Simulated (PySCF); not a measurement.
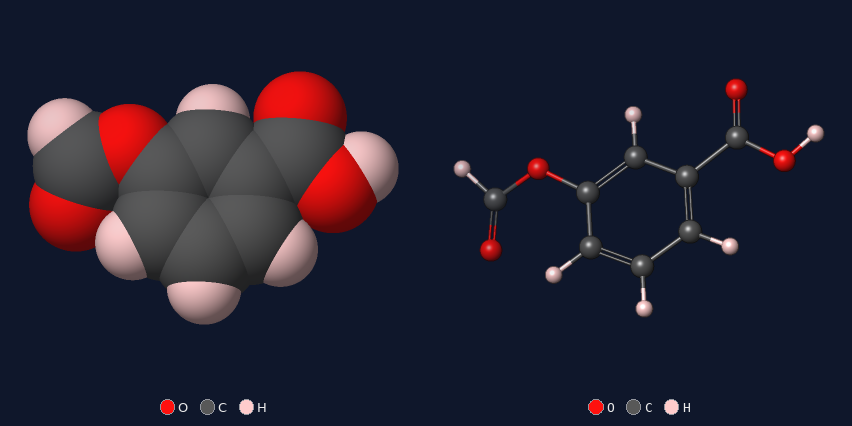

Both panels show the same species.

The computed structure is the end point of a GFN2-xTB optimisation. No frequency run is at hand to confirm it as a minimum.

Which formula does it have?

Answer. C8H6O4, 18 atoms: 8 carbon, 6 hydrogen and 4 oxygen.

Name some functional groups or characteristic bonds that it holds.

Answer. Among them: ester, carboxylic acid.

Give the symmetry (Schoenflies symbol).

Answer. C1.

Count the bonded pairs by element.

Answer. 7 C–C, 5 C–O, 5 C–H, 1 O–H.

The parts below concern this one geometry. Atoms keep their numbers from picture to picture.

Geometry

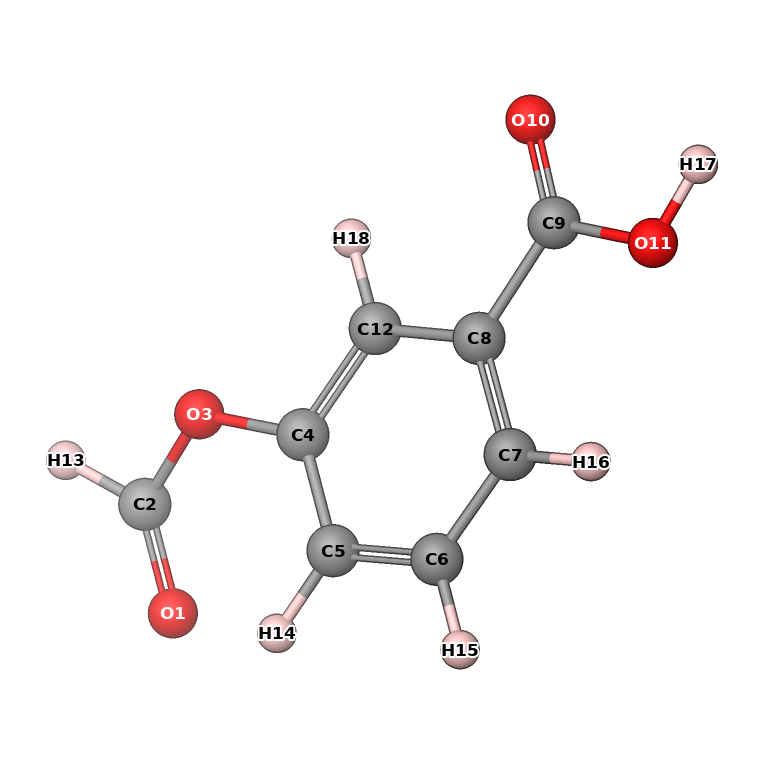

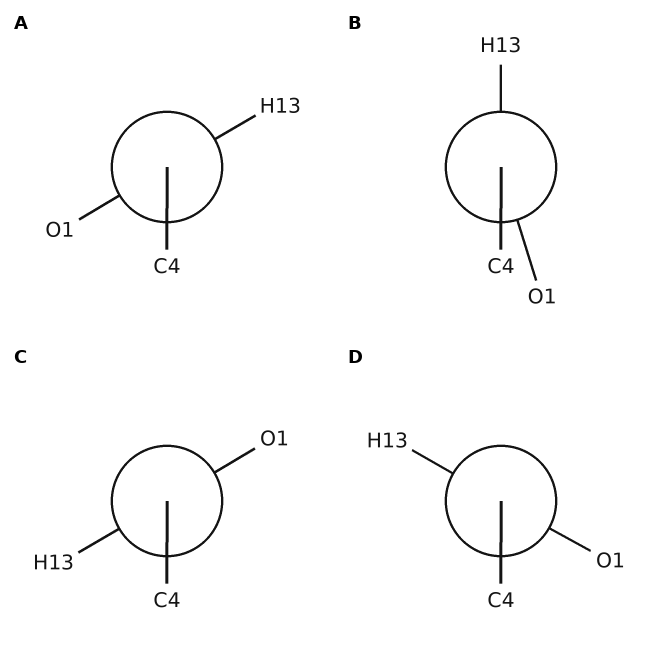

Atoms fade into the background with distance from the viewer. Bonds that would overlap in a projection are set slightly apart. No frequency run is at hand to confirm it as a minimum.

Which Newman projection shows the view along O3–C2, with O3 in front?

Answer. B. The torsion angle C4–O3–C2–O1 is −1°, synperiplanar (eclipsed).

Bond orders

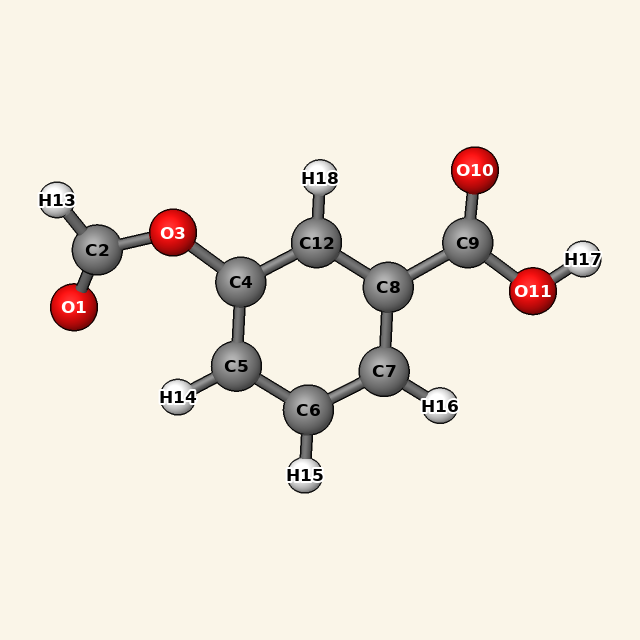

Every bond is drawn as one stick. No frequency run is at hand to confirm it as a minimum. Computed with PBE0/pcSseg-1 (PySCF 2.14.0).

List the Mayer bond orders of O1–C2, C2–O3, O3–C4, C4–C5, C4–C12, C5–C6, C6–C7, C7–C8, C8–C9, C8–C12, C9–O10, C9–O11 (bonds between heavy atoms, one of each equivalent set).

```
  bond  Mayer order  length (Å)
 O1–C2         1.98       1.194
 C2–O3         1.10       1.325
 O3–C4         0.84       1.391
 C4–C5         1.40       1.389
C4–C12         1.40       1.388
 C5–C6         1.42       1.386
 C6–C7         1.43       1.382
 C7–C8         1.36       1.393
 C8–C9         0.98       1.483
C8–C12         1.40       1.390
C9–O10         1.96       1.205
C9–O11         1.15       1.341
```

Charges

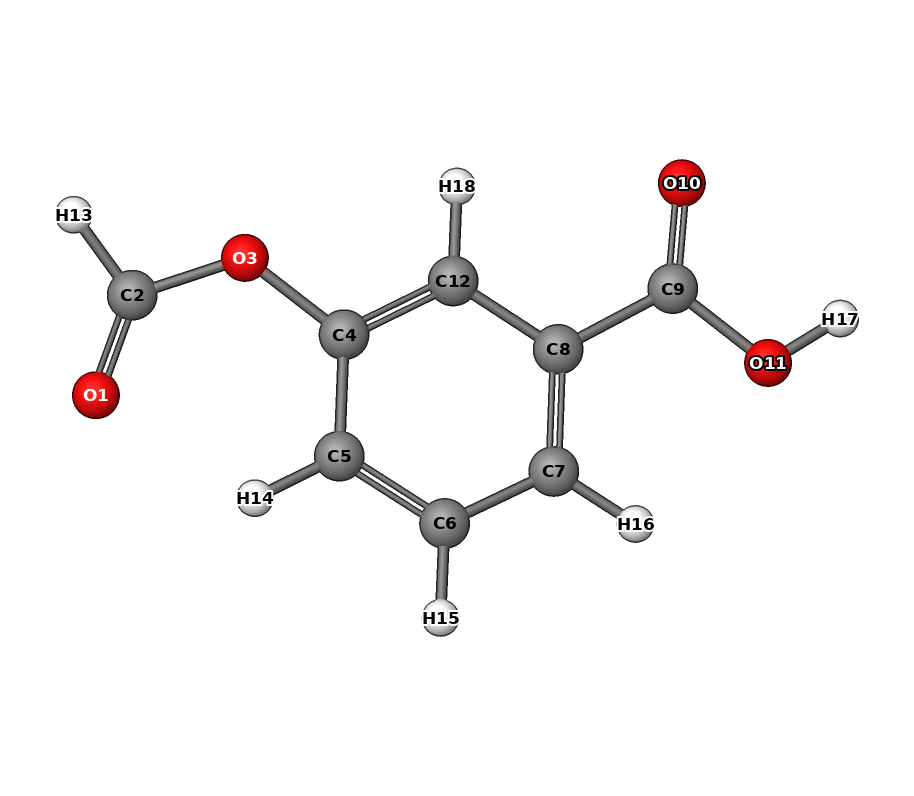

The questions are on IAO charges. No frequency run is at hand to confirm it as a minimum. Level of theory: PBE0/pcSseg-1, gas phase (PySCF 2.14.0).

Give the IAO charges atom by atom.

```json
{"atom": "O1", "value (e)": "−0.43"}
{"atom": "C2", "value (e)": "0.40"}
{"atom": "O3", "value (e)": "−0.30"}
{"atom": "C4", "value (e)": "0.18"}
{"atom": "C5", "value (e)": "−0.16"}
{"atom": "C6", "value (e)": "−0.14"}
{"atom": "C7", "value (e)": "−0.14"}
{"atom": "C8", "value (e)": "−0.06"}
{"atom": "C9", "value (e)": "0.53"}
{"atom": "O10", "value (e)": "−0.47"}
{"atom": "O11", "value (e)": "−0.48"}
{"atom": "C12", "value (e)": "−0.14"}
{"atom": "H13", "value (e)": "0.13"}
{"atom": "H14", "value (e)": "0.19"}
{"atom": "H15", "value (e)": "0.16"}
{"atom": "H16", "value (e)": "0.17"}
{"atom": "H17", "value (e)": "0.38"}
{"atom": "H18", "value (e)": "0.19"}
```

NMR shielding

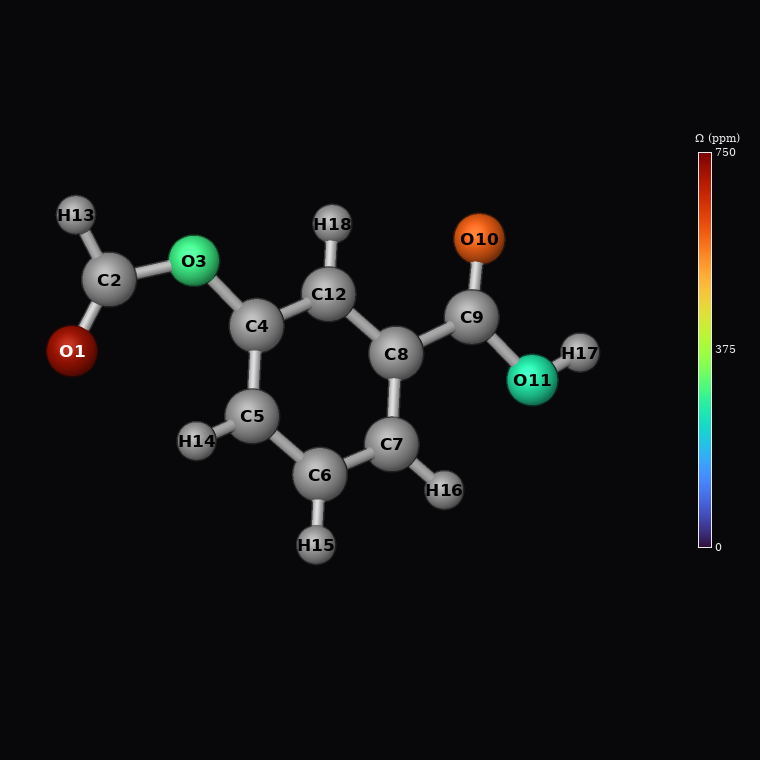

The O atoms are coloured by the span of their shielding tensor. No frequency run is at hand to confirm it as a minimum. Properties computed with GIAO PBE0/pcSseg-1 NMR shielding, non-relativistic, gas phase (PySCF 2.14.0). Principal shieldings σ11 ≤ σ22 ≤ σ33, span Ω = σ33 − σ11, skew κ = 3(σiso − σ22)/Ω.

Which O atom has the most anisotropic shielding?

Answer. O1, with a span of 710 ppm.

Give the shielding tensors of the O atoms.

```json
{"atom": "O1", "σ11": "−416.1", "σ22": "−218.9", "σ33": "294.3", "σiso": "−113.6", "Ω": "710.5", "κ": "0.44"}
{"atom": "O3", "σ11": "−77.3", "σ22": "129.9", "σ33": "216.2", "σiso": "89.6", "Ω": "293.5", "κ": "−0.41"}
{"atom": "O10", "σ11": "−303.1", "σ22": "−226.0", "σ33": "289.6", "σiso": "−79.8", "Ω": "592.7", "κ": "0.74"}
{"atom": "O11", "σ11": "−10.1", "σ22": "164.2", "σ33": "254.5", "σiso": "136.2", "Ω": "264.6", "κ": "−0.32"}
```

Shieldings and span in ppm.

Run time: the PBE0/pcSseg-1 NMR shielding run behind this (18 atoms in its input) took 58 s of wall time on one thread (processor not recorded).
